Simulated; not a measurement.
# BeAu: what a guessed cell relaxes into

Aim: relax a trial structure of BeAu and see where it ends.

Computed with an electronic-structure code (DFT PBE, scalar-relativistic, plane waves, PAW, unless a step's input says otherwise).

## (1) The system as given

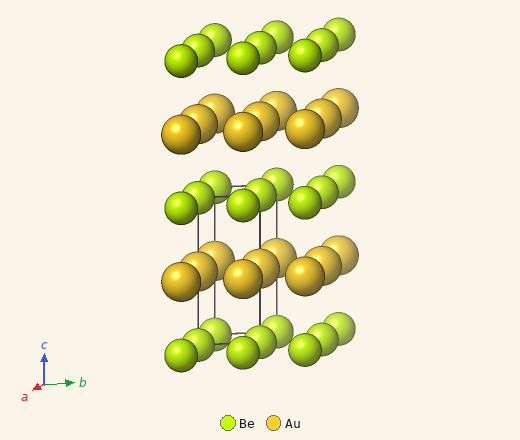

Start, viewed slightly off an axis; beryllium green, gold amber. 2×2×2 cells are drawn. Atoms on the faces are drawn again on the opposite ones.

Coordinates:

```cif
data_structure
_symmetry_space_group_name_H-M 'P 1'
_symmetry_Int_Tables_number 1
_cell_length_a 2.4206
_cell_length_b 2.4206
_cell_length_c 5.6484
_cell_angle_alpha 90.000
_cell_angle_beta 90.000
_cell_angle_gamma 120.000
_cell_volume 28.66
loop_
_atom_site_label
_atom_site_type_symbol
_atom_site_fract_x
_atom_site_fract_y
_atom_site_fract_z
_atom_site_occupancy
Be1 Be 0.00000 0.00000 0.00000 1
Au1 Au 0.00000 0.00000 0.50000 1
```

Recipe of the guess: random cell by space group and Wyckoff sites (P6/mmm, No. 191). Lengths come from tabulated atomic sizes and are only a guess.

## (2) A first look at the guess

File input.yaml:

```yaml
crystal:
  lattice:
    - [2.4206476, 0.0, 0.0]
    - [-1.2103238, 2.09634231, 0.0]
    - [0.0, 0.0, 5.64835113]
  atoms:
    - { symbol: Be, position: [0.0, 0.0, 0.0] }
    - { symbol: Au, position: [0.0, 0.0, 0.5] }
basis:
  ecutwfc: 420
kpoints:
  mp_grid: { grid: [12, 12, 4] }
hamiltonian:
  xc: pbe
scf:
  occupations: { method: gaussian, width: 0.1 }
  lower_state_search: "off"
output:
  forces: true
  stress: true
  eigenvalues: true
```

Launch:

```bash
> dft run input.yaml --threads 1 --pin off --max-ram 2560MiB --backend cpu --events-out ev --progress --plain --runs-dir out
```

Log, cut to the lines that bear on the results:

```text
Warning: RAYON_NUM_THREADS=1 ignored (pool sized by the plan → 1); use --threads N
[...]
Pseudopotentials: kind: paw
Pseudopotential: Be, paw, valence charge 2, recommended cutoff 420 eV (normal), Be.paw
Pseudopotential: Au, paw, valence charge 19, recommended cutoff 420 eV (normal), Au.paw
Functional definition: PBE
[...]
Crystal: 2 atoms, lattice volume = 28.663 Å³
Basis set: ecut = 420 eV, 553 PW (Γ), exchange–correlation on 36×36×80 points (8 copies of the dense FFT grid, shifted against one another)
Bands: 15, of which v1, the nominal top of the filled ones, is band 11 counted from 1 (10 counted from 0)
Symmetry: 24 space group operations
Space group: P6/mmm (ITA 191), of the structure as read, at distance tolerance 3.1e-5 Å
k-points: 57 of 576
[...]
SCF iter   1: F=—  HF=-13239.677249 eV  |F-HF|=—  |Δ(HF+E_count)|=         —  Δρ=3.06e-3  dr2=7.44e-3  ethr=1.77e-3  ⟨swp⟩=5.5  Hψ=4552  notcnv=0
[...]
SCF iter   7: F=-13239.677213 eV  HF=-13239.677213 eV  |F-HF|=1.51e-10  |Δ(HF+E_count)|=   8.61e-8  Δρ=2.36e-6  dr2=1.20e-9  ethr=4.76e-10  ⟨swp⟩=5.8  Hψ=3256  notcnv=0
the search or the solves at the SCF's close seem to have found levels that the self-consistency loop had missed (the run counts 1). By its estimate they hold under 1e-12 electrons; where the run keeps them, the occupations were computed again with them
[...]
SCF converged after 7 iterations
Free energy (F): -13239.677213 eV
[...]
E sigma→0 (E₀):  -13239.673255 eV
Entropy (-TS):   -0.007916 eV (-3.958 meV/atom)
Fermi energy:    14.422804 eV
[...]
--- Forces (eV/Å), atoms counted from 1 ---
  atom   1  Be     0.00000000     0.00000000     0.00000000
  atom   2  Au    -0.00000000     0.00000000     0.00000000
[...]
--- Stress (GPa, compression-positive) ---
       69.906506      -0.000000      -0.000000
        0.000000      69.906506       0.000000
       -0.000000       0.000000      -1.811047
  P = ⅓ Tr σ = 46.0007 GPa (460.007 kbar)
--- Band table (eV; the first three rows and the last of 57) ---
  k-point 0: bands = ["-92.2071", "-43.4673", "-43.2664", "-43.2664", "2.7827", "6.4140", "8.0220", "8.0220", "10.8402", "11.6076", "12.0619", "12.0619", "21.8350", "30.0836", "30.1770"]
[...]
```

It took 1.4 s on 1 thread of Arm Neoverse V2, shared host; peak memory 0.29 GiB.

The probe gives pressure 46.0 GPa, largest force 0.00 eV/Å, gap on this mesh none (metal). A cheap, loose relaxation comes first.

## (3) A loose first relaxation

Edit input.yaml of step 2 so:

```diff
@@ -21 +21,6 @@
   eigenvalues: true
+relax:
+  adjacent_minimum: "off"
+  f_tol: 0.04
+  max_steps: 70
+  cell: { stress_tol: 0.4 }
```

Launch:

```bash
> dft run input.yaml --threads 1 --pin off --max-ram 2560MiB --backend cpu --events-out ev --progress --plain --runs-dir out
```

Log:

```text
Warning: RAYON_NUM_THREADS=1 ignored (pool sized by the plan → 1); use --threads N
Engine: dft, aarch64-unknown-linux-gnu
Pseudopotentials: kind: paw
Pseudopotential: Be, paw, valence charge 2, recommended cutoff 420 eV (normal), Be.paw
Pseudopotential: Au, paw, valence charge 19, recommended cutoff 420 eV (normal), Au.paw
Functional definition: PBE
  parameter kappa = 0.804
  parameter beta = 0.06672455060314922
  exchange = pbe_x(kappa = kappa, mu = beta*pi^2/3)
  correlation = pbe_c(beta = beta)
Crystal: 2 atoms, lattice volume = 28.663 Å³
Basis set: ecut = 420 eV, 553 PW (Γ), exchange–correlation on 36×36×80 points (8 copies of the dense FFT grid, shifted against one another)
Bands: 15, of which v1, the nominal top of the filled ones, is band 11 counted from 1 (10 counted from 0)
Symmetry: 24 space group operations
Space group: P6/mmm (ITA 191), of the structure as read, at distance tolerance 3.1e-5 Å
k-points: 57 of 576
Non-local potential: Be, projectors of the file, l = 0: 2, l = 1: 2, l = 2: 1
Non-local potential: Au, projectors of the file, l = 0: 3, l = 1: 2, l = 2: 2, l = 3: 1
PAW form: soft (Blöchl's): semilocal exchange-correlation on the pseudo side does not see the compensation charge
PAW one-centre angular grid: Be, 110 points (default); XC on 64 Gauss nodes
PAW one-centre angular grid: Au, 590 points (default); XC on 64 Gauss nodes
Initial density: superposition of atomic densities (neutral atoms: chi_scale 0, normalization atom), corrected by the library's trained network
Initial wavefunctions: pseudopotential atomic-orbital guess
Functional: x = pbe(κ = 0.804, μ = 0.2195149727645171), c = pbe(β = 0.06672455060314922)
SCF iter   1: F=—  HF=-13239.677249 eV  |F-HF|=—  |Δ(HF+E_count)|=         —  Δρ=3.06e-3  dr2=7.44e-3  ethr=1.77e-3  ⟨swp⟩=5.5  Hψ=4552  notcnv=0
preconditioner: auto → none  [metal: Δε(μ)=0.020 eV  Ē_g=12.309 eV  σ=0.100 eV  W_gap=0.11  n_scr=4 (ndim 8)  ℏωp=25.0 eV  f_vac=0.000  D(μ)=1.46/eV (n_scr^D=10)  sad-step TF]
SCF iter   2: F=—  HF=-13239.677713 eV  |F-HF|=—  |Δ(HF+E_count)|=   4.64e-4  Δρ=2.06e-3  dr2=4.80e-3  ethr=3.54e-5  ⟨swp⟩=1.4  Hψ=1373  notcnv=0
SCF iter   3: F=—  HF=-13239.677475 eV  |F-HF|=—  |Δ(HF+E_count)|=   2.38e-4  Δρ=1.41e-3  dr2=2.16e-3  ethr=2.28e-5  ⟨swp⟩=1.2  Hψ=841  notcnv=0
SCF iter   4: F=—  HF=-13239.677243 eV  |F-HF|=—  |Δ(HF+E_count)|=   2.31e-4  Δρ=3.82e-4  dr2=1.25e-4  ethr=1.03e-5  ⟨swp⟩=1.0  Hψ=828  notcnv=0
SCF iter   5: F=—  HF=-13239.677229 eV  |F-HF|=—  |Δ(HF+E_count)|=   1.47e-5  Δρ=1.14e-4  dr2=1.20e-5  ethr=5.94e-7  ⟨swp⟩=1.1  Hψ=835  notcnv=0
SCF iter   6: F=—  HF=-13239.677213 eV  |F-HF|=—  |Δ(HF+E_count)|=   1.54e-5  Δρ=3.04e-5  dr2=3.87e-7  ethr=5.70e-8  ⟨swp⟩=1.0  Hψ=831  notcnv=0
SCF iter   7: F=-13239.677213 eV  HF=-13239.677213 eV  |F-HF|=1.51e-10  |Δ(HF+E_count)|=   8.61e-8  Δρ=2.36e-6  dr2=1.20e-9  ethr=4.76e-10  ⟨swp⟩=5.8  Hψ=3256  notcnv=0
the search or the solves at the SCF's close seem to have found levels that the self-consistency loop had missed (the run counts 1). By its estimate they hold under 1e-12 electrons; where the run keeps them, the occupations were computed again with them
SCF 1 converged in 7 iterations: F = -13239.677213 eV  dr2 = 1.20e-9
relax step   1: F+E_penalty+E_count = -13239.67721327 eV  Δ(F+E_penalty+E_count) = +0.000e0 eV  max|allowed force component| = 1.695e-32 eV/Å  Δτ_max = 0.0000 Å  P = +46.001 GPa  Ω = 28.663 Å³  (7 SCF iters, dr2 threshold 1.00e-7 eV, accepted)
Crystal: 2 atoms, lattice volume = 31.468 Å³
Basis set: ecut = 420 eV, 625 PW (Γ), exchange–correlation on 36×36×80 points (8 copies of the dense FFT grid, shifted against one another)
Initial density: handed on by an earlier stage of this run
Initial wavefunctions: those handed on with the density
iter 1 solved again at ethr=3.01e-3 eV; its pass at ethr=3.10e-3 eV (dr2=6.33e-1 eV) is discarded
SCF iter   1: F=—  HF=-13240.637557 eV  |F-HF|=—  |Δ(HF+E_count)|=         —  Δρ=1.97e-2  dr2=6.34e-1  ethr=3.01e-3  ⟨swp⟩=1.0  Hψ=6164  notcnv=0
preconditioner: auto → none  [insulator: Δε(μ)=0.209 eV  Ē_g=11.582 eV  σ=0.100 eV  W_gap=0.81  n_scr=4 (ndim 8)  ℏωp=23.9 eV  f_vac=0.000  D(μ)=0.29/eV (n_scr^D=2)  ε∞_Penn≈5.2]
SCF iter   2: F=—  HF=-13240.513177 eV  |F-HF|=—  |Δ(HF+E_count)|=   1.24e-1  Δρ=5.47e-3  dr2=2.72e-2  ethr=3.01e-3  ⟨swp⟩=2.1  Hψ=1145  notcnv=0
SCF iter   3: F=—  HF=-13240.510226 eV  |F-HF|=—  |Δ(HF+E_count)|=   2.95e-3  Δρ=2.39e-3  dr2=3.66e-3  ethr=1.29e-4  ⟨swp⟩=1.0  Hψ=1313  notcnv=0  defer=2
SCF iter   4: F=—  HF=-13240.509981 eV  |F-HF|=—  |Δ(HF+E_count)|=   2.45e-4  Δρ=1.08e-3  dr2=1.29e-3  ethr=1.74e-5  ⟨swp⟩=1.5  Hψ=864  notcnv=0  defer=2
SCF iter   5: F=—  HF=-13240.509874 eV  |F-HF|=—  |Δ(HF+E_count)|=   1.07e-4  Δρ=5.75e-4  dr2=4.15e-4  ethr=6.13e-6  ⟨swp⟩=1.0  Hψ=828  notcnv=0  defer=2
SCF iter   6: F=—  HF=-13240.509821 eV  |F-HF|=—  |Δ(HF+E_count)|=   5.30e-5  Δρ=1.61e-4  dr2=3.46e-5  ethr=1.97e-6  ⟨swp⟩=1.0  Hψ=828  notcnv=0  defer=2
SCF iter   7: F=—  HF=-13240.509810 eV  |F-HF|=—  |Δ(HF+E_count)|=   1.10e-5  Δρ=3.06e-5  dr2=1.28e-6  ethr=1.65e-7  ⟨swp⟩=1.0  Hψ=828  notcnv=0  defer=2
SCF iter   8: F=-13240.509810 eV  HF=-13240.509810 eV  |F-HF|=1.11e-8  |Δ(HF+E_count)|=   1.54e-7  Δρ=2.80e-6  dr2=1.21e-8  ethr=9.52e-10  ⟨swp⟩=6.2  Hψ=3894  notcnv=0
SCF 2 converged in 8 iterations: F = -13240.509810 eV  dr2 = 1.21e-8
relax step   2: F+E_penalty+E_count = -13240.50980989 eV  Δ(F+E_penalty+E_count) = -8.326e-1 eV  max|allowed force component| = 6.582e-31 eV/Å  Δτ_max = 0.0000 Å  P = +16.391 GPa  Ω = 31.468 Å³  energy of the carried Pulay correction = -1.256e-3 eV  (8 SCF iters, dr2 threshold 2.00e-7 eV, accepted)
Crystal: 2 atoms, lattice volume = 31.857 Å³
Basis set: ecut = 420 eV, 623 PW (Γ), exchange–correlation on 36×36×80 points (8 copies of the dense FFT grid, shifted against one another)
iter 1 solved again at ethr=2.62e-4 eV; its pass at ethr=3.10e-3 eV (dr2=5.51e-2 eV) is discarded
SCF iter   1: F=—  HF=-13240.809036 eV  |F-HF|=—  |Δ(HF+E_count)|=         —  Δρ=8.75e-3  dr2=5.53e-2  ethr=2.62e-4  ⟨swp⟩=1.0  Hψ=6135  notcnv=0
preconditioner: auto → none  [insulator: Δε(μ)=0.135 eV  Ē_g=10.742 eV  σ=0.100 eV  W_gap=0.62  n_scr=4 (ndim 8)  ℏωp=23.7 eV  f_vac=0.000  D(μ)=0.61/eV (n_scr^D=2)  ε∞_Penn≈5.9]
SCF iter   2: F=—  HF=-13240.799035 eV  |F-HF|=—  |Δ(HF+E_count)|=   1.00e-2  Δρ=2.91e-3  dr2=2.29e-3  ethr=2.62e-4  ⟨swp⟩=2.0  Hψ=1018  notcnv=0
SCF iter   3: F=—  HF=-13240.798952 eV  |F-HF|=—  |Δ(HF+E_count)|=   8.26e-5  Δρ=1.45e-3  dr2=4.20e-4  ethr=1.09e-5  ⟨swp⟩=1.0  Hψ=1065  notcnv=0
SCF iter   4: F=—  HF=-13240.798973 eV  |F-HF|=—  |Δ(HF+E_count)|=   2.10e-5  Δρ=1.96e-4  dr2=1.46e-5  ethr=2.00e-6  ⟨swp⟩=1.0  Hψ=842  notcnv=0
SCF iter   5: F=—  HF=-13240.798938 eV  |F-HF|=—  |Δ(HF+E_count)|=   3.56e-5  Δρ=3.14e-5  dr2=4.32e-7  ethr=6.96e-8  ⟨swp⟩=2.4  Hψ=1178  notcnv=0
SCF iter   6: F=-13240.798938 eV  HF=-13240.798938 eV  |F-HF|=4.40e-8  |Δ(HF+E_count)|=   3.05e-8  Δρ=6.30e-6  dr2=5.10e-8  ethr=9.52e-10  ⟨swp⟩=5.4  Hψ=3911  notcnv=0
SCF 3 converged in 6 iterations: F = -13240.798938 eV  dr2 = 5.10e-8
relax step   3: F+E_penalty+E_count = -13240.79893754 eV  Δ(F+E_penalty+E_count) = -2.891e-1 eV  max|allowed force component| = 1.027e-33 eV/Å  Δτ_max = 0.0000 Å  P = +6.389 GPa  Ω = 31.857 Å³  energy of the carried Pulay correction = -1.584e-3 eV  (6 SCF iters, dr2 threshold 2.00e-7 eV, accepted)
[... from here on, the SCF cycles and remarks between the steps are left out ...]
relax step   4: F+E_penalty+E_count = -13240.93337721 eV  Δ(F+E_penalty+E_count) = -1.344e-1 eV  max|allowed force component| = 2.247e-32 eV/Å  Δτ_max = 0.0000 Å  P = +2.462 GPa  Ω = 31.520 Å³  energy of the carried Pulay correction = -1.601e-3 eV  (6 SCF iters, dr2 threshold 2.00e-7 eV, accepted)
relax step   5: F+E_penalty+E_count = -13241.01227387 eV  Δ(F+E_penalty+E_count) = -7.890e-2 eV  max|allowed force component| = 3.121e-29 eV/Å  Δτ_max = 0.0000 Å  P = +1.564 GPa  Ω = 30.767 Å³  energy of the carried Pulay correction = -1.439e-3 eV  (6 SCF iters, dr2 threshold 2.00e-7 eV, accepted)
relax step   6: F+E_penalty+E_count = -13241.01539959 eV  Δ(F+E_penalty+E_count) = -3.126e-3 eV  max|allowed force component| = 4.969e-32 eV/Å  Δτ_max = 0.0000 Å  P = +1.348 GPa  Ω = 30.722 Å³  energy of the carried Pulay correction = -1.582e-3 eV  (6 SCF iters, dr2 threshold 2.00e-7 eV, accepted)
relax step   7: F+E_penalty+E_count = -13241.03130513 eV  Δ(F+E_penalty+E_count) = -1.591e-2 eV  max|allowed force component| = 6.266e-30 eV/Å  Δτ_max = 0.0000 Å  P = -2.599 GPa  Ω = 31.638 Å³  energy of the carried Pulay correction = -1.871e-3 eV  (6 SCF iters, dr2 threshold 2.00e-7 eV, accepted)
relax step   8: F+E_penalty+E_count = -13241.03701473 eV  Δ(F+E_penalty+E_count) = -5.710e-3 eV  max|allowed force component| = 2.994e-29 eV/Å  Δτ_max = 0.0000 Å  P = +0.794 GPa  Ω = 30.750 Å³  energy of the carried Pulay correction = -1.516e-3 eV  (6 SCF iters, dr2 threshold 2.00e-7 eV, accepted)
relax step   9: F+E_penalty+E_count = -13241.03742077 eV  Δ(F+E_penalty+E_count) = -4.060e-4 eV  max|allowed force component| = 4.930e-32 eV/Å  Δτ_max = 0.0000 Å  P = +0.013 GPa  Ω = 30.943 Å³  energy of the carried Pulay correction = -1.595e-3 eV  (6 SCF iters, dr2 threshold 2.00e-7 eV, accepted)
relax step  10: F+E_penalty+E_count = -13241.04454422 eV  Δ(F+E_penalty+E_count) = -7.123e-3 eV  max|allowed force component| = 1.700e-31 eV/Å  Δτ_max = 0.0000 Å  P = +0.488 GPa  Ω = 30.943 Å³  stress off target by 7.44e-1 GPa  SCF on the basis re-selected at this cell (its energy is not comparable with the rows above)  (6 SCF iters)
relax step  11: F+E_penalty+E_count = -13241.04489174 eV  Δ(F+E_penalty+E_count) = -3.475e-4 eV  max|allowed force component| = 7.961e-33 eV/Å  Δτ_max = 0.0000 Å  P = +0.070 GPa  Ω = 31.070 Å³  energy of the carried Pulay correction = -3.765e-5 eV  (6 SCF iters, dr2 threshold 2.00e-7 eV, accepted)
iter 1 solved again at ethr=1.49e-7 eV; its pass at ethr=3.10e-3 eV (dr2=3.13e-5 eV) is discarded
SCF iter   1: F=—  HF=-13241.044894 eV  |F-HF|=—  |Δ(HF+E_count)|=         —  Δρ=1.46e-4  dr2=1.42e-7  ethr=1.49e-7  ⟨swp⟩=3.0  Hψ=6645  notcnv=0
preconditioner: auto → none  [metal: Δε(μ)=0.088 eV  Ē_g=10.680 eV  σ=0.100 eV  W_gap=0.40  n_scr=2 (ndim 8)  ℏωp=24.0 eV  f_vac=0.000  D(μ)=0.59/eV (n_scr^D=2)]
SCF iter   2: F=—  HF=-13241.044923 eV  |F-HF|=—  |Δ(HF+E_count)|=   2.97e-5  Δρ=7.29e-5  dr2=3.59e-8  ethr=6.78e-10  ⟨swp⟩=2.0  Hψ=1159  notcnv=0
SCF iter   3: F=—  HF=-13241.044930 eV  |F-HF|=—  |Δ(HF+E_count)|=   6.62e-6  Δρ=3.11e-6  dr2=5.95e-9  ethr=1.71e-10  ⟨swp⟩=1.6  Hψ=893  notcnv=0
iter 4 did not close the SCF: its close was put off for the readings that it lacked (scf_convergence_deferred on its scf_iter line)
SCF iter   4: F=-13241.044930 eV  HF=-13241.044930 eV  |F-HF|=1.75e-10  |Δ(HF+E_count)|=   4.13e-9  Δρ=8.52e-7  dr2=4.68e-10  ethr=2.83e-11  ⟨swp⟩=1.0  Hψ=855  notcnv=0
iter 5 did not close the SCF: its close was put off for the readings that it lacked (scf_convergence_deferred on its scf_iter line)
SCF iter   5: F=-13241.044930 eV  HF=-13241.044930 eV  |F-HF|=3.64e-12  |Δ(HF+E_count)|=  9.82e-11  Δρ=1.36e-7  dr2=4.91e-12  ethr=2.23e-12  ⟨swp⟩=1.4  Hψ=885  notcnv=0
SCF iter   6: F=-13241.044930 eV  HF=-13241.044930 eV  |F-HF|=7.28e-12  |Δ(HF+E_count)|=  1.46e-11  Δρ=4.57e-8  dr2=8.71e-13  ethr=1.00e-12  ⟨swp⟩=1.6  Hψ=2065  notcnv=0
SCF 12 converged in 6 iterations: F = -13241.044930 eV  dr2 = 8.71e-13
relax step  12: F+E_penalty+E_count = -13241.04493008 eV  Δ(F+E_penalty+E_count) = -3.834e-5 eV  max|allowed force component| = 3.316e-32 eV/Å  Δτ_max = 0.0000 Å  P = +0.068 GPa  Ω = 31.070 Å³  stress off target by 2.99e-1 GPa  SCF on the basis re-selected at this cell (its energy is not comparable with the rows above)  (6 SCF iters)
basis re-selected at this cell: Δ(F+E_penalty+E_count) = -3.834e-5 eV, ΔP = -0.002 GPa vs the last step (what re-selecting the basis moved, of the pressure what is left beyond the Pulay correction that the steps carried, after the strain that the cell walked since its last selection, with what the two solves' SCF thresholds leave and, on support functions, any second-order correction that the steps lacked; it is no measure of the basis error at this ecutwfc). This SCF's stress stands 2.99e-1 GPa from its target on what of the cell is left free (relax.cell.stress_tol is 4.00e-1 GPa) and its largest allowed force component is 3.32e-32 eV/Å (relax.f_tol is 4.00e-2 eV/Å): within both
SCF converged after 6 iterations
Free energy (F): -13241.044930 eV
Harris-Foulkes:  -13241.044930 eV  (|F-HF|=7.28e-12)
Internal energy: -13241.041984 eV  (E = F + TS)
E sigma→0 (E₀):  -13241.043457 eV
Entropy (-TS):   -0.002946 eV (-1.473 meV/atom)
Fermi energy:    13.319663 eV
--- Per-component energies (eV) ---
  E_band       = -342.673653
  E_kinetic    = 620.919011
  E_local      = -2958.801205  (includes V_loc(G=0)·N_el)
  E_nonlocal   = 77.338948
  E_hartree    = 1286.971007
  E_xc         = -246.291616
  E_vxc        = -294.152792  (∫ρ·V_xc dr)
  E_paw        = -9765.416621  (= ΣΔE_a)
  E_vpaw       = -361.920982  (= ΣTr[D̂ρ^β])
  E_aug_tail   = 0.001409  (compensation charges beyond the density's cutoff)
  E_ewald      = -2255.762918
  E_smearing   = -0.002946  (= −TS)
  E_closure    = 0.000000  (closes the sum)
  Σ components = -13241.044930   (vs F -13241.044930, Δ=0.00e0)
--- Forces (eV/Å), atoms counted from 1 ---
  atom   1  Be    -0.00000000     0.00000000     0.00000000
  atom   2  Au     0.00000000    -0.00000000     0.00000000
  max |Σ_I F_I| component: 6.52e-32 eV/Å
--- Stress (GPa, compression-positive) ---
       -0.047270       0.000000       0.000000
        0.000000      -0.047270       0.000000
        0.000000       0.000000       0.298570
  P = ⅓ Tr σ = 0.0680 GPa (0.680 kbar)
--- Band table (eV; the first three rows and the last of 57) ---
  k-point 0: bands = ["-93.0124", "-44.5601", "-44.2700", "-44.2700", "3.6359", "5.8475", "8.1228", "8.1228", "9.8425", "9.8425", "10.7374", "13.8128", "23.5194", "23.5194", "25.8959"]
  k-point 1: bands = ["-93.0124", "-44.5600", "-44.2700", "-44.2700", "3.9315", "5.9572", "8.1241", "8.1241", "8.6804", "9.8231", "9.8231", "16.7508", "23.8324", "23.8324", "24.9971"]
  k-point 2: bands = ["-93.0124", "-44.5598", "-44.2700", "-44.2700", "4.3057", "6.6820", "6.7030", "8.1254", "8.1254", "9.8038", "9.8038", "20.6789", "21.9700", "24.1875", "24.1875"]
  k-point 56: bands = ["-92.9955", "-44.5237", "-44.4595", "-44.4595", "7.6111", "7.6111", "7.9915", "8.0752", "8.0752", "14.8207", "14.9525", "14.9525", "15.3438", "18.6383", "18.6383"]
--- Relaxed structure (10 steps of the walk, 10 accepted, 2 SCFs on fresh bases) ---
  F+E_penalty+E_count = -13241.04493008 eV   max|allowed force component| = 3.316e-32 eV/Å   (the final SCF, on the basis selected at the relaxed cell)
  cell:  # Å, volume = 31.0701 Å³
    - [2.768608811817387, 4.8239476506894175e-34, 1.0155679264609301e-34]
    - [-1.3843044059086935, 2.397685564175308, -1.0710188592466081e-18]
    - [2.3697312455333284e-34, -2.8857360496434352e-18, 4.680462304879555]
  atoms:
    - { symbol: Be, position: [2.337376723837067e-36, 1.2560483705402212e-36, 3.622271631530685e-71] }
    - { symbol: Au, position: [0.0, 0.0, 0.5] }
```

Wall time 15 s (1 thread of Arm Neoverse V2, shared host); peak memory 0.31 GiB.

Step by step:

```csv
step,energy from step 1 (eV/cell),largest force component (eV/Å),pressure (GPa),volume (Å³)
1,0.0000,0.0000,46.00,28.66
2,-0.8326,0.0000,16.39,31.47
3,-1.1217,0.0000,6.39,31.86
4,-1.2562,0.0000,2.46,31.52
5,-1.3351,0.0000,1.56,30.77
6,-1.3382,0.0000,1.35,30.72
7,-1.3541,0.0000,-2.60,31.64
8,-1.3598,0.0000,0.79,30.75
9,-1.3602,0.0000,0.01,30.94
10,-1.3673,0.0000,0.49,30.94
11,-1.3677,0.0000,0.07,31.07
12,-1.3677,0.0000,0.07,31.07
```

Step 1 is the start. Steps 10, 12 each repeat the geometry before them on a plane-wave basis chosen anew, so the energy can jump there without any move.

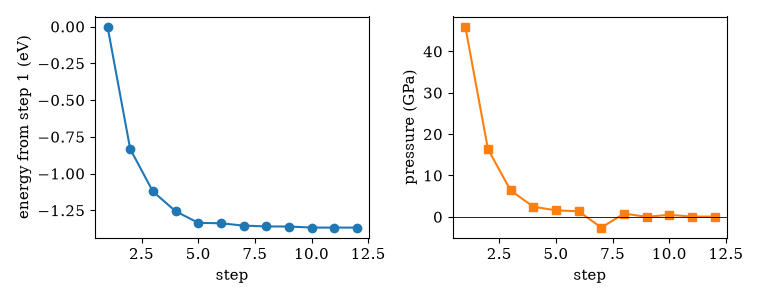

Energy and pressure along the relaxation.

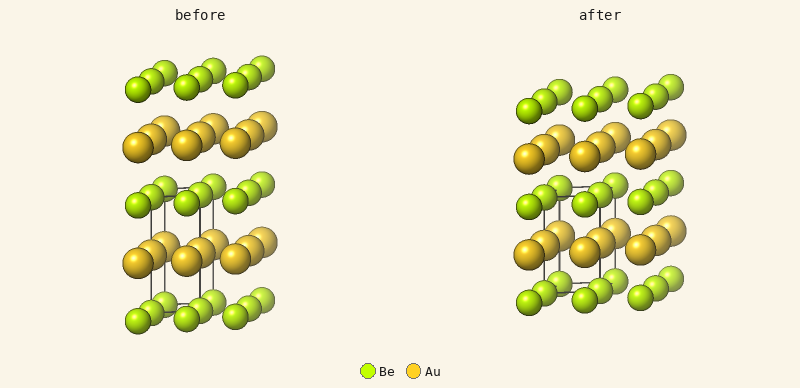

Before and after, at one scale.

|  | before | after | change |
| --- | --- | --- | --- |
| a (Å) | 2.421 | 2.769 | +14.4 % |
| b (Å) | 2.421 | 2.769 | +14.4 % |
| c (Å) | 5.648 | 4.680 | -17.1 % |
| volume (Å³/atom) | 14.33 | 15.54 | +8.4 % |
| shortest distance (Å) | 2.421 | 2.340 | -3.3 % |
| space group (0.01 Å) | P6/mmm | P6/mmm | same |

The run keeps the 24 symmetry operations of the start, so it could not have lowered the symmetry.

(Continued in part 2 of 2.)
